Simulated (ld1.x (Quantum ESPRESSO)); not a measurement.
# Potentials for Gd that differ in a few settings

One potential is built and tested. Then a few of its settings are changed, to learn what that costs or gains.

Program: ld1.x (Quantum ESPRESSO) 7.5. Reference atom: PBE, scalar-relativistic, spherical and spin-unpolarised. All values are calculated.

**1. The design**

The settings as typed:

```json
{
  "element": "gadolinium (Gd, Z = 64)",
  "type": "PAW",
  "frozen core": "[Kr] 4d10 4f7",
  "valence charge": "11",
  "reference configuration": "5s2 5p6 5d0 6s0 6p0 (charge +3)",
  "partial waves": "5s (bound): rcut 1.95, rcutus 2.25 bohr; 6s (bound, empty): rcut 1.95, rcutus 2.25 bohr; 5p (bound): rcut 2.05, rcutus 2.80 bohr; 6p (bound, empty): rcut 2.05, rcutus 2.80 bohr; 5d (bound, empty): rcut 2.10, rcutus 2.75 bohr; 5d channel at -1.4 Ry: rcut 2.10, rcutus 2.75 bohr",
  "local potential": "all-electron potential smoothed inside 1.75 bohr (lloc = -1)",
  "core correction": "a·sin(br)/r model core, default radius (core density twice the valence density)",
  "augmentation charge": "PSQ, inside the norm-conserving radii"
}
```

**2. The first potential**

Input file Gd.in:

```
 &input
   title='Gd', zed=64., rel=1, dft='PBE', iswitch=3,
   config='[Xe] 4f7 5d0 6s0 6p0',
   nld=3, rlderiv=3.05, eminld=-7.0, emaxld=5.0, deld=0.02
 /
 &inputp
   pseudotype=3, lpaw=.true., tm=.true., lloc=-1, rcloc=1.75,
   nlcc=.true.,
   which_augfun='PSQ', rmatch_augfun_nc=.true.,
   file_pseudopw='Gd.UPF', file_wfcaegen='ae.wfc', file_wfcncgen='nc.wfc', file_beta='beta', file_chi='chi', file_wfcusgen='us.wfc'
 /
6
5S  1  0   2.00   0.00  1.95  2.25  0.0
6S  2  0   0.00   0.00  1.95  2.25  0.0
5P  2  1   6.00   0.00  2.05  2.80  0.0
6P  3  1   0.00   0.00  2.05  2.80  0.0
5D  3  2   0.00   0.00  2.10  2.75  0.0
5D  3  2   0.00  -1.40  2.10  2.75  0.0
 &test
   configts(1)='5s2 5p6 5d0 6s0 6p0'
 /
```

Command:

```console
$ ld1.x < Gd.in > Gd.out
```

The output, Gd.out (without the banner and most projector matrices):

```text
     Program LD1 v.7.5
     --------------------------- All-electron run ----------------------------

     Gd
     scalar relativistic calculation

     atomic number is 64.00
     dft =PBE   lsd =0 sic =0 latt =0  beta=0.20 tr2=1.0E-14
     Exchange-correlation= PBE
                           (   1   4   3   4   0   0   0)
     mesh =1263 r(mesh) = 101.10069 a.u. xmin = -7.00 dx = 0.01250
     1 Ry =  13.60569312 eV, c = 137.03599908

     n l     nl                  e(Ry)          e(Ha)          e(eV)
     1 0     1S 1( 2.00)     -3684.4999     -1842.2499    -50130.1747
     2 0     2S 1( 2.00)      -609.9039      -304.9519     -8298.1653
     2 1     2P 1( 6.00)      -542.9153      -271.4576     -7386.7389
     3 0     3S 1( 2.00)      -136.6410       -68.3205     -1859.0959
     3 1     3P 1( 6.00)      -115.8922       -57.9461     -1576.7935
     4 0     4S 1( 2.00)       -28.9935       -14.4967      -394.4765
     4 1     4P 1( 6.00)       -22.1557       -11.0779      -301.4438
     3 2     3D 1(10.00)       -88.5188       -44.2594     -1204.3593
     5 0     5S 1( 2.00)        -5.4889        -2.7445       -74.6804
     5 1     5P 1( 6.00)        -3.8104        -1.9052       -51.8434
     4 2     4D 1(10.00)       -12.6997        -6.3498      -172.7877
     4 3     4F 1( 7.00)        -2.4766        -1.2383       -33.6957
     5 2     5D 1( 0.00)        -1.8145        -0.9072       -24.6869
     6 0     6S 1( 0.00)        -1.6559        -0.8280       -22.5303
     6 1     6P 1( 0.00)        -1.2601        -0.6301       -17.1449

     final scf error:  2.1E-15 reached in  22 iterations

     Etot =  -22539.411998 Ry,  -11269.705999 Ha, -306664.322822 eV

     Ekin =   24205.183252 Ry,   12102.591626 Ha,  329328.295313 eV
     Encl =  -54871.248254 Ry,  -27435.624127 Ha, -746561.365021 eV
     Eh   =    8622.422962 Ry,    4311.211481 Ha,  117314.040794 eV
     Exc  =    -495.769958 Ry,    -247.884979 Ha,   -6745.293907 eV

     normalization and overlap integrals

     s(1S/1S) =  1.000000  <r> =   0.0219  <r2> =    0.0007  r(max) =   0.0140
     s(2S/2S) =  1.000000  <r> =   0.0933  <r2> =    0.0103  r(max) =   0.0794
     s(2P/2P) =  1.000000  <r> =   0.0824  <r2> =    0.0083  r(max) =   0.0642
     s(3S/3S) =  1.000000  <r> =   0.2444  <r2> =    0.0682  r(max) =   0.2239
     s(3P/3P) =  1.000000  <r> =   0.2430  <r2> =    0.0684  r(max) =   0.2212
     s(4S/4S) =  1.000000  <r> =   0.5528  <r2> =    0.3449  r(max) =   0.5174
     s(4P/4P) =  1.000000  <r> =   0.5852  <r2> =    0.3894  r(max) =   0.5372
     s(3D/3D) =  1.000000  <r> =   0.2211  <r2> =    0.0575  r(max) =   0.1811
     s(5S/5S) =  1.000000  <r> =   1.3232  <r2> =    1.9648  r(max) =   1.1956
     s(5P/5P) =  1.000000  <r> =   1.5282  <r2> =    2.6372  r(max) =   1.3547
     s(4D/4D) =  1.000000  <r> =   0.6360  <r2> =    0.4692  r(max) =   0.5577
     s(4F/4F) =  1.000000  <r> =   0.8513  <r2> =    0.9365  r(max) =   0.5647
     s(5D/5D) =  1.000000  <r> =   2.1602  <r2> =    5.3557  r(max) =   1.8060
     s(6S/6S) =  1.000000  <r> =   3.1019  <r2> =   10.6957  r(max) =   2.8680
     s(6P/6P) =  1.000000  <r> =   3.6489  <r2> =   14.8402  r(max) =   3.3741

     ------------------------ End of All-electron run ------------------------

     --------------------- Generating PAW atomic setup --------------------

      Generating local potential from pseudized AE potential:
      Matching radius rcloc =   1.7500

      Local pseudo, rcloc= 1.761 Estimated cut-off energy=     7.57 Ry

      Computing core charge for nlcc:

       r > 1.03 : true rho core
       r < 1.03 : rho core = a sin(br)/r    a=  19.84  b=   2.58

      Integrated core pseudo-charge :  11.13
      Wfc-us  5S rcutus= 2.262  Estimated cut-off energy=    11.03 Ry
      Wfc-us  6S rcutus= 2.262  Estimated cut-off energy=    22.60 Ry
      Wfc-us  5P rcutus= 2.832  Estimated cut-off energy=    11.05 Ry
      Wfc-us  6P rcutus= 2.832  Estimated cut-off energy=     8.61 Ry
      Wfc-us  5D rcutus= 2.762  Estimated cut-off energy=    15.40 Ry
      Wfc-us  5D rcutus= 2.762  Estimated cut-off energy=    18.04 Ry

     Required augmentation: PSQ   radius:    2.800000

     Q pseudized with Bessel functions
     Expected ecutrho=      93.3142 due to l1=  2   l2=  2

     Estimated PAW energy = -553.734292 Ryd

     The PAW screened D coefficients
     8.21472     6.91522     0.00000     0.00000     0.00000     0.00000
     6.91522     5.06002     0.00000     0.00000     0.00000     0.00000
     0.00000     0.00000    -1.00825    -0.73799     0.00000     0.00000
     0.00000     0.00000    -0.73799     0.05613     0.00000     0.00000
     0.00000     0.00000     0.00000     0.00000    -0.03171    -0.00185
     0.00000     0.00000     0.00000     0.00000    -0.00185     0.01206

     The PAW descreened D coefficients (US)
     1.64643     0.00245     0.00000     0.00000     0.00000     0.00000
     0.00245    -0.79652     0.00000     0.00000     0.00000     0.00000
     0.00000     0.00000     2.44975     1.57501     0.00000     0.00000
     0.00000     0.00000     1.57501     1.04703     0.00000     0.00000
     0.00000     0.00000     0.00000     0.00000     0.59053     0.49903
     0.00000     0.00000     0.00000     0.00000     0.49903     0.36957

     ------------------- End of pseudopotential generation -------------------

     [... the all-electron block is printed once more ...]


     Computing logarithmic derivative in   3.03401
     Computing logarithmic derivative in   3.03401
     Computing the partial wave expansion
     R is outside the sphere for l=    0 j= 0.00
     R is outside the sphere for l=    0 j= 0.00
     R is outside the sphere for l=    1 j= 0.00
     R is outside the sphere for l=    1 j= 0.00
     R is outside the sphere for l=    2 j= 0.00
     R is outside the sphere for l=    2 j= 0.00

     ---------------------- Testing the pseudopotential ----------------------

     Gd
     scalar relativistic calculation

     atomic number is 64.00   valence charge is 11.00
     dft = SLA  PW   PBX  PBC   lsd =0 sic =0 latt =0  beta=0.20 tr2=1.0E-14
     mesh =1263 r(mesh) = 101.10069 xmin = -7.00 dx = 0.01250

     n l     nl             e AE (Ry)        e PS (Ry)    De AE-PS (Ry)
     1 0     5S   1( 2.00)       -5.48891       -5.48891       -0.00000
     2 1     5P   1( 6.00)       -3.81042       -3.81042       -0.00000
     3 2     5D   1( 0.00)       -1.81445       -1.81445        0.00000
     2 0     6S   1( 0.00)       -1.65594       -1.65594       -0.00000
     3 1     6P   1( 0.00)       -1.26012       -1.26012       -0.00000

     eps = 2.2E-15  iter =  3

     Etot =  -22539.411998 Ry,  -11269.705999 Ha, -306664.322822 eV
     Etotps =  -553.734290 Ry,    -276.867145 Ha,   -7533.938815 eV

     Ekin =     137.211159 Ry,      68.605580 Ha,    1866.852925 eV
     Encl =    -234.179668 Ry,    -117.089834 Ha,   -3186.176693 eV
     Ehrt =      39.004180 Ry,      19.502090 Ha,     530.678908 eV
     Ecxc =    -495.769962 Ry,    -247.884981 Ha,   -6745.293956 eV
     (Ecc =     -20.290348 Ry,     -10.145174 Ha,    -276.064242 eV)

     ---------------------- End of pseudopotential test ----------------------
```

Wall time 3.3 s (1 thread, shared host). (Generation and the later configuration tests together.)

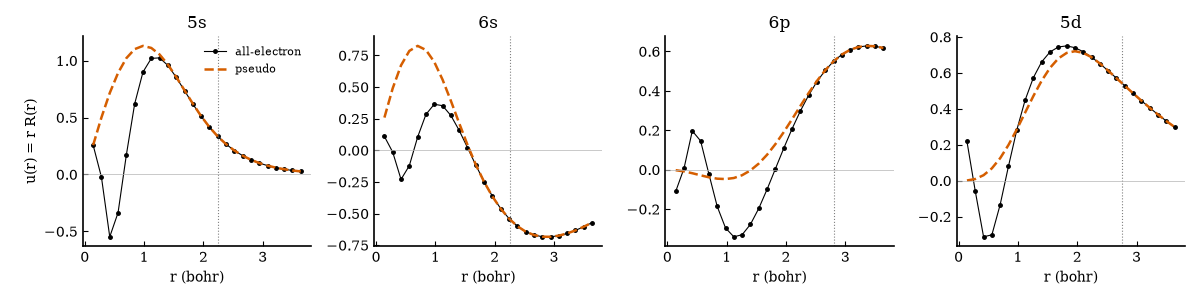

Bound waves of the atom and their pseudo partners (5s, 6s, 6p, 5d), with the matching radii dotted. The curves join 26 sampled radii, too few to resolve the innermost nodes.

**3. Transferability test**

Input file Gd.test.in:

```
 &input
   title='Gd', zed=64., rel=1, dft='PBE', iswitch=2,
   config='[Xe] 4f7 5d0 6s0 6p0'
 /
 &test
   file_pseudo='Gd.UPF', nconf=8,
   configts(1)='5s2 5p6 5d0 6s0 6p0',
   configts(2)='5s2 5p6 5d1 6s2 6p0',
   configts(3)='5s2 5p6 5d1 6s1 6p0',
   configts(4)='5s2 5p6 5d1 6s0 6p0',
   configts(5)='5s2 5p5 5d1 6s2 6p0',
   configts(6)='5s2 5p6 5d1 6s0 6p1',
   configts(7)='5s2 5p6 5d1 6s1.5 6p0',
   configts(8)='5s1 5p6 5d1 6s2 6p0'
 /
```

Command:

```console
$ ld1.x < Gd.test.in > Gd.test.out
```

Gd.test.out, the pseudopotential blocks:

```text
     ---------------------- Testing the pseudopotential ----------------------

     Gd
     scalar relativistic calculation

     atomic number is 64.00   valence charge is 11.00
     dft =SLA  PW   PBX  PBC   lsd =0 sic =0 latt =0  beta=0.20 tr2=1.0E-14
     mesh =1263 r(mesh) = 101.10069 xmin = -7.00 dx = 0.01250

     n l     nl             e AE (Ry)        e PS (Ry)    De AE-PS (Ry)
     1 0     5S   1( 2.00)       -5.48891       -5.48891       -0.00000
     2 1     5P   1( 6.00)       -3.81042       -3.81042       -0.00000
     3 2     5D   1( 0.00)       -1.81445       -1.81445        0.00000
     2 0     6S   1( 0.00)       -1.65594       -1.65594       -0.00000
     3 1     6P   1( 0.00)       -1.26012       -1.26012       -0.00000

     eps = 2.2E-15  iter =  3

     Etot =  -22539.411998 Ry,  -11269.705999 Ha, -306664.322821 eV
     Etotps =  -553.734290 Ry,    -276.867145 Ha,   -7533.938815 eV

     Ekin =     137.211159 Ry,      68.605580 Ha,    1866.852925 eV
     Encl =    -234.179668 Ry,    -117.089834 Ha,   -3186.176693 eV
     Ehrt =      39.004180 Ry,      19.502090 Ha,     530.678908 eV
     Ecxc =    -495.769962 Ry,    -247.884981 Ha,   -6745.293956 eV
     (Ecc =     -20.290348 Ry,     -10.145174 Ha,    -276.064242 eV)

     ---------------------- End of pseudopotential test ----------------------

     ---------------------- Testing the pseudopotential ----------------------

     Gd
     [...]
     n l     nl             e AE (Ry)        e PS (Ry)    De AE-PS (Ry)
     1 0     5S   1( 2.00)       -3.65584       -3.63423       -0.02161  !
     2 1     5P   1( 6.00)       -2.00387       -1.98795       -0.01592  !
     3 2     5D   1( 1.00)       -0.18615       -0.18194       -0.00421
     2 0     6S   1( 2.00)       -0.30324       -0.30266       -0.00058
     3 1     6P   1( 0.00)       -0.09796       -0.09870        0.00074

     eps = 8.7E-15  iter = 17

     Etot =  -22542.247590 Ry,  -11271.123795 Ha, -306702.903009 eV
     Etotps =  -556.563202 Ry,    -278.281601 Ha,   -7572.428134 eV
     dEtot_ae =      -2.835591 Ry
     dEtot_ps =      -2.828913 Ry,   Delta E=      -0.006679 Ry

     [...]
     ---------------------- End of pseudopotential test ----------------------

     ---------------------- Testing the pseudopotential ----------------------

     Gd
     [...]
     n l     nl             e AE (Ry)        e PS (Ry)    De AE-PS (Ry)
     1 0     5S   1( 2.00)       -4.12176       -4.10004       -0.02172  !
     2 1     5P   1( 6.00)       -2.46922       -2.45292       -0.01630  !
     3 2     5D   1( 1.00)       -0.61762       -0.61175       -0.00587  !
     2 0     6S   1( 1.00)       -0.68174       -0.67978       -0.00196
     3 1     6P   1( 0.00)       -0.42135       -0.42102       -0.00033

     eps = 8.1E-16  iter = 15

     Etot =  -22541.759205 Ry,  -11270.879602 Ha, -306696.258189 eV
     Etotps =  -556.075960 Ry,    -278.037980 Ha,   -7565.798865 eV
     dEtot_ae =      -2.347206 Ry
     dEtot_ps =      -2.341670 Ry,   Delta E=      -0.005536 Ry

     [...]
     ---------------------- End of pseudopotential test ----------------------
```

5 tests gave no usable energy difference (5s2 5p6 5d1 6s0 6p0; 5s2 5p5 5d1 6s2 6p0; 5s2 5p6 5d1 6s0 6p1; 5s2 5p6 5d1 6s1.5 6p0; others); the test run stopped with "negative rho".

Excitation and ionisation energies from 5s2 5p6 5d0 6s0 6p0, with the error of the potential.

```csv
valence configuration,charge,ΔE all-electron (eV),error AE − PS (meV)
5s2 5p6 5d1 6s2 6p0,0,-38.580,-91
5s2 5p6 5d1 6s1 6p0,+1,-31.935,-75
```

**4. Does it scatter like the atom?**

Taken from the files of the generation run. The phase is arctan(r·u′/u) with u = r·R, unwrapped, with energies in Ry. A pole is an energy at which the radial function vanishes at the test radius. The pseudo phase is shifted by a multiple of π to meet the all-electron one at the reference energy. Levels narrower than the energy grid can be missing from the poles. The last column is the largest difference on the grid between −1 and +1 Ry.

```tsv
channel	radius (bohr)	reference (Ry)	poles AE	poles PS	window around the reference with phases within 0.05 rad (Ry)	largest difference near zero (rad)
s	3.03	-1.66	-5.46, 0.35	-5.46, 0.35, 4.55	below 3.2	0.000
p	3.03	-1.26	-3.72, 1.60	-3.72, 1.07	below 1.0	0.042
d	3.03	-1.81	-1.34, 3.79	-1.34, 3.56	below 0.8	0.051
```

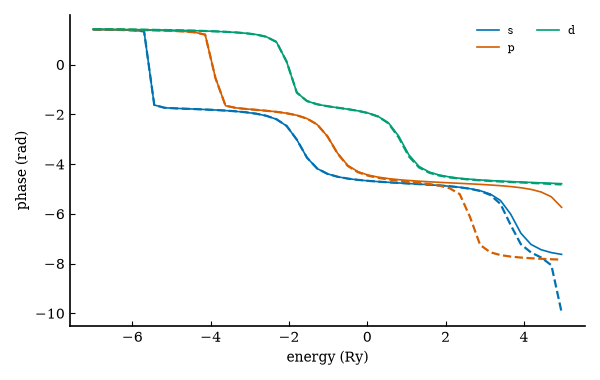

Phases by channel: all-electron solid, pseudo dashed.

**5. Plane-wave convergence, by spherical Bessel functions**

This step uses the generator's waves and projectors in a separate script. Basis: spherical Bessel functions vanishing at 20 bohr, q² up to the cutoff; potential fixed at the reference.

All-electron valence levels (Ry): 5s -5.4889, 6s -1.6559, 5p -3.8104, 6p -1.2601, 5d -1.8144. The lowest levels of each channel (Ry) by cutoff; the last column sums, over occupied levels, occupation times the distance from the level at 400 Ry. A positive value at high cutoff is not a bound level.

```tsv
cutoff (Ry)	s #1	s #2	p #1	p #2	d #1	f #1	Σ f·Δε (mRy)
8	-5.4776	-1.6173	-3.7987	-1.2598	-1.7736	-0.6985	93.1
10	-5.4866	-1.6331	-3.8095	-1.2598	-1.8042	-0.7064	10.5
12	-5.4885	-1.6439	-3.8100	-1.2600	-1.8129	-0.7127	3.5
15	-5.4886	-1.6508	-3.8102	-1.2601	-1.8142	-0.7193	1.9
18	-5.4887	-1.6552	-3.8104	-1.2601	-1.8142	-0.7221	0.8
21	-5.4889	-1.6558	-3.8104	-1.2601	-1.8144	-0.7238	0.3
25	-5.4889	-1.6559	-3.8104	-1.2601	-1.8144	-0.7252	0.2
400	-5.4889	-1.6560	-3.8104	-1.2601	-1.8145	-0.7261	0.0
```

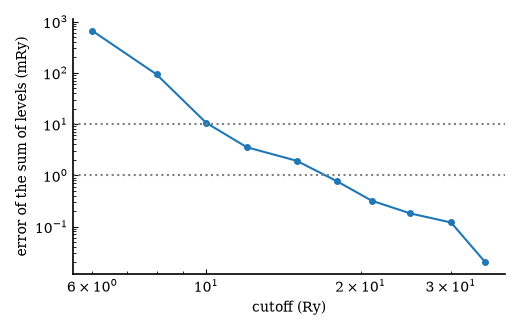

Occupation-weighted error of the valence levels against the cutoff; the dotted lines mark 10 and 1 mRy.

The sum stays within 10 mRy from 12 Ry and within 1 mRy from 18 Ry. The sum leaves out empty levels, which can need more. Ghost test: no level below the all-electron spectrum of its channel (s, p, d, f tested).

**6. Changed: waves 5d channel at -1.23 Ry: rcut 2.10, rcutus 2.75 bohr**

Gd.in: that of step 2 with these lines changed.

```diff
@@ -17,3 +17,3 @@
 5D  3  2   0.00   0.00  2.10  2.75  0.0
-5D  3  2   0.00  -1.40  2.10  2.75  0.0
+5D  3  2   0.00  -1.23  2.10  2.75  0.0
  &test
```

Command:

```console
$ ld1.x < Gd.in > Gd.out
```

What the program wrote to Gd.out (without the banner and most projector matrices):

```text
     Program LD1 v.7.5
     [... all-electron run as in step 2 ...]


     --------------------- Generating PAW atomic setup --------------------

      Generating local potential from pseudized AE potential:
      Matching radius rcloc =   1.7500

      Local pseudo, rcloc= 1.761 Estimated cut-off energy=     7.57 Ry

      Computing core charge for nlcc:

       r > 1.03 : true rho core
       r < 1.03 : rho core = a sin(br)/r    a=  19.84  b=   2.58

      Integrated core pseudo-charge :  11.13
      Wfc-us  5S rcutus= 2.262  Estimated cut-off energy=    11.03 Ry
      Wfc-us  6S rcutus= 2.262  Estimated cut-off energy=    22.60 Ry
      Wfc-us  5P rcutus= 2.832  Estimated cut-off energy=    11.05 Ry
      Wfc-us  6P rcutus= 2.832  Estimated cut-off energy=     8.61 Ry
      Wfc-us  5D rcutus= 2.762  Estimated cut-off energy=    15.40 Ry
      Wfc-us  5D rcutus= 2.762  Estimated cut-off energy=    19.87 Ry

     Required augmentation: PSQ   radius:    2.800000

     Q pseudized with Bessel functions
     Expected ecutrho=      93.3142 due to l1=  2   l2=  2

     Estimated PAW energy = -553.734292 Ryd

     The PAW screened D coefficients
     8.21472     6.91522     0.00000     0.00000     0.00000     0.00000
     6.91522     5.06002     0.00000     0.00000     0.00000     0.00000
     0.00000     0.00000    -1.00825    -0.73799     0.00000     0.00000
     0.00000     0.00000    -0.73799     0.05613     0.00000     0.00000
     0.00000     0.00000     0.00000     0.00000    -0.03171     0.02498
     0.00000     0.00000     0.00000     0.00000     0.02498     0.04565

     The PAW descreened D coefficients (US)
     1.64643     0.00245     0.00000     0.00000     0.00000     0.00000
     0.00245    -0.79652     0.00000     0.00000     0.00000     0.00000
     0.00000     0.00000     2.44975     1.57501     0.00000     0.00000
     0.00000     0.00000     1.57501     1.04703     0.00000     0.00000
     0.00000     0.00000     0.00000     0.00000     0.59053     0.53245
     0.00000     0.00000     0.00000     0.00000     0.53245     0.41318

     ------------------- End of pseudopotential generation -------------------

     [... all-electron run as in step 2 ...]


     Computing logarithmic derivative in   3.03401
     Computing logarithmic derivative in   3.03401
     Computing the partial wave expansion
     R is outside the sphere for l=    0 j= 0.00
     R is outside the sphere for l=    0 j= 0.00
     R is outside the sphere for l=    1 j= 0.00
     R is outside the sphere for l=    1 j= 0.00
     R is outside the sphere for l=    2 j= 0.00
     R is outside the sphere for l=    2 j= 0.00

     ---------------------- Testing the pseudopotential ----------------------

     Gd
     scalar relativistic calculation

     atomic number is 64.00   valence charge is 11.00
     dft = SLA  PW   PBX  PBC   lsd =0 sic =0 latt =0  beta=0.20 tr2=1.0E-14
     mesh =1263 r(mesh) = 101.10069 xmin = -7.00 dx = 0.01250

     n l     nl             e AE (Ry)        e PS (Ry)    De AE-PS (Ry)
     1 0     5S   1( 2.00)       -5.48891       -5.48891       -0.00000
     2 1     5P   1( 6.00)       -3.81042       -3.81042       -0.00000
     3 2     5D   1( 0.00)       -1.81445       -1.81445        0.00000
     2 0     6S   1( 0.00)       -1.65594       -1.65594       -0.00000
     3 1     6P   1( 0.00)       -1.26012       -1.26012       -0.00000

     eps = 2.2E-15  iter =  3

     Etot =  -22539.411998 Ry,  -11269.705999 Ha, -306664.322822 eV
     Etotps =  -553.734290 Ry,    -276.867145 Ha,   -7533.938815 eV

     Ekin =     137.211159 Ry,      68.605580 Ha,    1866.852925 eV
     Encl =    -234.179668 Ry,    -117.089834 Ha,   -3186.176693 eV
     Ehrt =      39.004180 Ry,      19.502090 Ha,     530.678908 eV
     Ecxc =    -495.769962 Ry,    -247.884981 Ha,   -6745.293956 eV
     (Ecc =     -20.290348 Ry,     -10.145174 Ha,    -276.064242 eV)

     ---------------------- End of pseudopotential test ----------------------
```

Wall time 3.7 s (1 thread, shared host). This counts the later configuration tests of the new file too.

The test run was repeated on this file; only its results are given.

5 tests gave no usable energy difference (5s2 5p6 5d1 6s0 6p0; 5s2 5p5 5d1 6s2 6p0; 5s2 5p6 5d1 6s0 6p1; 5s2 5p6 5d1 6s1.5 6p0; others); the test run stopped with "negative rho".

Excitation and ionisation energies from 5s2 5p6 5d0 6s0 6p0, with the error of the potential.

```csv
valence configuration,charge,ΔE all-electron (eV),error AE − PS (meV)
5s2 5p6 5d1 6s2 6p0,0,-38.580,-91
5s2 5p6 5d1 6s1 6p0,+1,-31.935,-76
```

Compared with the first run, the loose cutoff stays at 12 Ry, the largest error in the tests that it solved is -91 meV (5s2 5p6 5d1 6s2 6p0) and a bound ghost appears (d).

[end of part 1 of 2]
